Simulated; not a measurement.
**Nudged elastic band of C₃H₁₀O₂Si (part 2 of 2)**

Continued. System: C₃H₁₀O₂Si. Method: RKS PBE/def2-SVP. It belongs to a series of runs on one base structure; here: band between the two ends.

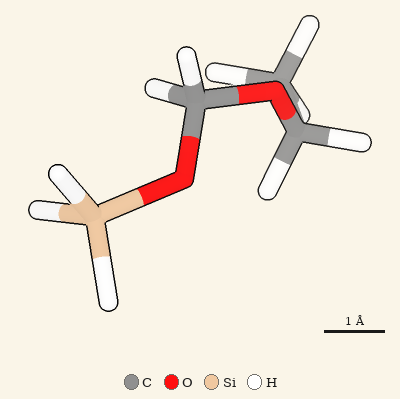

*The input geometry (stick view, seen at a tilt).*

### The last band as extended XYZ, continued
```
16
Properties=species:S:1:pos:R:3:forces:R:3 image=5 energy=-15224.93038
C    -0.1291   -2.4378   -0.2764    0.0061  -0.0007   0.0055
C     0.1908   -1.5083    0.8922   -0.0066   0.0023  -0.0032
O     1.2067   -0.5438    0.5936    0.0059  -0.0011  -0.0060
C     0.8137    0.5149   -0.2078   -0.0041  -0.0037   0.0017
O    -0.0928    1.3618    0.4870   -0.0009   0.0072  -0.0035
Si   -0.6929    2.8033   -0.1413   -0.0005  -0.0063  -0.0067
H    -0.6923   -1.9306   -1.0858    0.0175   0.0117  -0.0109
H     0.8043   -2.8495   -0.7101    0.0057  -0.0220   0.0112
H    -0.7510   -3.2876    0.0709   -0.0210   0.0080   0.0009
H     0.6001   -2.0916    1.7417    0.0031  -0.0001  -0.0016
H    -0.7257   -0.9931    1.2574    0.0042   0.0016   0.0019
H     1.7495    1.0654   -0.4608   -0.0008   0.0018  -0.0038
H     0.3320    0.1674   -1.1598   -0.0030   0.0021  -0.0015
H     0.4278    3.7597   -0.4655   -0.0020   0.0044   0.0098
H    -1.4810    2.5663   -1.4068   -0.0065  -0.0035   0.0034
H    -1.5829    3.3808    0.9156    0.0030  -0.0017   0.0028
16
Properties=species:S:1:pos:R:3:forces:R:3 image=6 energy=-15224.94154
C    -0.0821   -2.5192   -0.2644    0.0011  -0.0005   0.0014
C     0.1080   -1.4723    0.8282    0.0006   0.0017  -0.0021
O     1.1835   -0.5696    0.5404   -0.0042  -0.0007   0.0004
C     0.8339    0.5289   -0.2269   -0.0003   0.0003   0.0044
O     0.0446    1.4346    0.5334    0.0013   0.0007  -0.0068
Si   -0.6651    2.8304   -0.0830    0.0022   0.0002   0.0036
H    -0.3766   -2.0609   -1.2309    0.0008  -0.0010   0.0020
H     0.8542   -3.0899   -0.4272   -0.0030   0.0010   0.0000
H    -0.8804   -3.2353    0.0199    0.0015   0.0027  -0.0018
H     0.3789   -1.9610    1.7868    0.0012  -0.0001  -0.0015
H    -0.8281   -0.8994    1.0113    0.0018  -0.0013  -0.0007
H     1.7930    1.0081   -0.5309   -0.0029  -0.0012   0.0010
H     0.2679    0.2352   -1.1516    0.0016   0.0007   0.0017
H     0.3745    3.8236   -0.5390   -0.0033  -0.0035  -0.0021
H    -1.5576    2.5114   -1.2587    0.0017   0.0018   0.0041
H    -1.4716    3.4127    1.0367    0.0000  -0.0007  -0.0034
```

The run was set up as follows.

### Input file
```yaml
crystal:
  periodic: [false, false, false]
  atoms:
    - { symbol: C, position_ang: [-0.121728, -2.49617, -0.288994] }
    - { symbol: C, position_ang: [0.006758, -1.470721, 0.832842] }
    - { symbol: O, position_ang: [1.130218, -0.59934, 0.653333] }
    - { symbol: C, position_ang: [0.886158, 0.513408, -0.134422] }
    - { symbol: O, position_ang: [0.056187, 1.439172, 0.555497] }
    - { symbol: Si, position_ang: [-0.606038, 2.822768, -0.136834] }
    - { symbol: H, position_ang: [-0.963275, -3.18942, -0.084639] }
    - { symbol: H, position_ang: [-0.318704, -2.016308, -1.270009] }
    - { symbol: H, position_ang: [0.806867, -3.094845, -0.38103] }
    - { symbol: H, position_ang: [0.179584, -1.981372, 1.802823] }
    - { symbol: H, position_ang: [-0.923611, -0.870369, 0.944902] }
    - { symbol: H, position_ang: [1.883062, 0.965385, -0.34223] }
    - { symbol: H, position_ang: [0.401893, 0.241429, -1.110914] }
    - { symbol: H, position_ang: [0.46269, 3.810787, -0.533661] }
    - { symbol: H, position_ang: [-1.407218, 2.479336, -1.370124] }
    - { symbol: H, position_ang: [-1.495744, 3.423559, 0.907559] }
basis:
  gaussian: { orbitals: def2-SVP }
hamiltonian:
  xc: pbe
neb:
  order_check: false
  images: 5
  f_tol: 0.03
  max_iterations: 60
  final_atoms:
    - { symbol: C, position_ang: [-0.08212153, -2.51924895, -0.26436287] }
    - { symbol: C, position_ang: [0.10802082, -1.47231667, 0.82823377] }
    - { symbol: O, position_ang: [1.1835111, -0.56958359, 0.54035134] }
    - { symbol: C, position_ang: [0.83390134, 0.52893954, -0.22685822] }
    - { symbol: O, position_ang: [0.04459704, 1.43461706, 0.5334256] }
    - { symbol: Si, position_ang: [-0.66510775, 2.83042014, -0.0830147] }
    - { symbol: H, position_ang: [-0.37661343, -2.06091815, -1.23092533] }
    - { symbol: H, position_ang: [0.8542289, -3.08991213, -0.42716722] }
    - { symbol: H, position_ang: [-0.88039863, -3.23533224, 0.01989699] }
    - { symbol: H, position_ang: [0.3788883, -1.96099171, 1.78679015] }
    - { symbol: H, position_ang: [-0.82811609, -0.89943257, 1.01125303] }
    - { symbol: H, position_ang: [1.7930244, 1.00808387, -0.53094661] }
    - { symbol: H, position_ang: [0.26791464, 0.2352074, -1.15161424] }
    - { symbol: H, position_ang: [0.37454275, 3.82361825, -0.53901404] }
    - { symbol: H, position_ang: [-1.55759023, 2.51140653, -1.2586684] }
    - { symbol: H, position_ang: [-1.47158264, 3.4127422, 1.03671977] }
  initial_path:
    images:
      - { positions_ang: [[-0.121728, -2.49617, -0.288994], [0.006758, -1.470721, 0.832842], [1.130218, -0.59934, 0.653333], [0.886158, 0.513408, -0.134422], [0.056187, 1.439172, 0.555497], [-0.606038, 2.822768, -0.136834], [-0.963275, -3.18942, -0.084639], [-0.318704, -2.016308, -1.270009], [0.806867, -3.094845, -0.38103], [0.179584, -1.981372, 1.802823], [-0.923611, -0.870369, 0.944902], [1.883062, 0.965385, -0.34223], [0.401893, 0.241429, -1.110914], [0.46269, 3.810787, -0.533661], [-1.407218, 2.479336, -1.370124], [-1.495744, 3.423559, 0.907559]] }
      - { positions_ang: [[-0.12107487, -2.48755783, -0.2838136], [0.05106757, -1.48362193, 0.85039975], [1.13727739, -0.59560582, 0.61998783], [0.86433679, 0.52489754, -0.15816439], [-0.00252595, 1.40924312, 0.5532906], [-0.62007612, 2.8101779, -0.13390324], [-1.02785542, -2.93483995, -0.24037733], [-0.04763597, -2.04396408, -1.23489892], [0.60304737, -3.20175559, -0.2697885], [0.28978949, -2.025094, 1.78365572], [-0.87018656, -0.9084142, 1.04817126], [1.81350395, 1.01083982, -0.37732434], [0.34058202, 0.23533773, -1.11867182], [0.47434508, 3.75002005, -0.50256206], [-1.39596986, 2.46251453, -1.37163657], [-1.51152592, 3.45512169, 0.8797346]] }
      - { positions_ang: [[-0.12042173, -2.47894566, -0.2786332], [0.09537715, -1.49652287, 0.86795749], [1.14433679, -0.59187163, 0.58664266], [0.84251557, 0.53638708, -0.18190677], [-0.06123889, 1.37931425, 0.5510842], [-0.63411425, 2.79758779, -0.13097247], [-1.09243584, -2.68025989, -0.39611566], [0.22343206, -2.07162016, -1.19978884], [0.39922775, -3.30866617, -0.15854699], [0.39999497, -2.068816, 1.76448844], [-0.81676212, -0.94645939, 1.15144052], [1.7439459, 1.05629464, -0.41241868], [0.27927104, 0.22924647, -1.12642964], [0.48600016, 3.6892531, -0.47146312], [-1.38472171, 2.44569305, -1.37314913], [-1.52730785, 3.48668439, 0.8519102]] }
      - { positions_ang: [[-0.1197686, -2.47033349, -0.2734528], [0.13968672, -1.5094238, 0.88551524], [1.15139618, -0.58813745, 0.55329749], [0.82069436, 0.54787662, -0.20564916], [-0.11995184, 1.34938537, 0.5488778], [-0.64815237, 2.78499769, -0.12804171], [-1.15701627, -2.42567984, -0.551854], [0.49450009, -2.09927624, -1.16467876], [0.19540812, -3.41557676, -0.04730549], [0.51020046, -2.112538, 1.74532115], [-0.76333768, -0.98450459, 1.25470978], [1.67438785, 1.10174947, -0.44751302], [0.21796006, 0.2231552, -1.13418746], [0.49765525, 3.62848615, -0.44036418], [-1.37347357, 2.42887158, -1.3746617], [-1.54308977, 3.51824708, 0.8240858]] }
      - { positions_ang: [[-0.10721958, -2.48663864, -0.27042282], [0.12913142, -1.49705476, 0.86642141], [1.16210115, -0.58195283, 0.54898211], [0.82509669, 0.54156426, -0.21271884], [-0.06510221, 1.37779593, 0.54372707], [-0.65380416, 2.80013851, -0.11303271], [-0.89688199, -2.30409261, -0.77821111], [0.6144097, -2.4294882, -0.91884158], [-0.16319413, -3.35549525, -0.02490466], [0.46642974, -2.06202257, 1.75914415], [-0.78493048, -0.95614725, 1.17355753], [1.71393337, 1.0705276, -0.47532422], [0.23461159, 0.2271726, -1.13999639], [0.45661775, 3.69353019, -0.47324747], [-1.43484579, 2.45638323, -1.33599726], [-1.51925406, 3.48307879, 0.89496379]] }
      - { positions_ang: [[-0.09467055, -2.50294379, -0.26739285], [0.11857612, -1.48468571, 0.84732759], [1.17280613, -0.57576821, 0.54466673], [0.82949902, 0.5352519, -0.21978853], [-0.01025258, 1.4062065, 0.53857633], [-0.65945595, 2.81527933, -0.0980237], [-0.63674771, -2.18250538, -1.00456822], [0.7343193, -2.75970017, -0.6730044], [-0.52179638, -3.29541375, -0.00250384], [0.42265902, -2.01150714, 1.77296715], [-0.80652329, -0.92778991, 1.09240528], [1.75347888, 1.03930573, -0.50313541], [0.25126311, 0.23119, -1.14580531], [0.41558025, 3.75857422, -0.50613076], [-1.49621801, 2.48389488, -1.29733283], [-1.49541835, 3.44791049, 0.96584178]] }
      - { positions_ang: [[-0.08212153, -2.51924895, -0.26436287], [0.10802082, -1.47231667, 0.82823377], [1.1835111, -0.56958359, 0.54035134], [0.83390134, 0.52893954, -0.22685822], [0.04459704, 1.43461706, 0.5334256], [-0.66510775, 2.83042014, -0.0830147], [-0.37661343, -2.06091815, -1.23092533], [0.8542289, -3.08991213, -0.42716722], [-0.88039863, -3.23533224, 0.01989699], [0.3788883, -1.96099171, 1.78679015], [-0.82811609, -0.89943257, 1.01125303], [1.7930244, 1.00808387, -0.53094661], [0.26791464, 0.2352074, -1.15161424], [0.37454275, 3.82361825, -0.53901404], [-1.55759023, 2.51140653, -1.2586684], [-1.47158264, 3.4127422, 1.03671977]] }
```

Launch command:
```bash
dft run input.yaml --threads 2 --pin off --max-ram 3072MiB --backend cpu --events-out ev --progress --plain --runs-dir out
```

### Results in brief

- outcome: converged
- highest image above the start: 0.141 eV
- highest image above the end: 0.141 eV
- hardware: 2 threads of Arm Neoverse V1, 24 GiB of memory available, shared host
- wall time: 2.7 min (CPU time 5.3 min)
- peak memory: 0.18 GiB

### Notes

Whether the highest image is a saddle point, and of what order, was not checked.
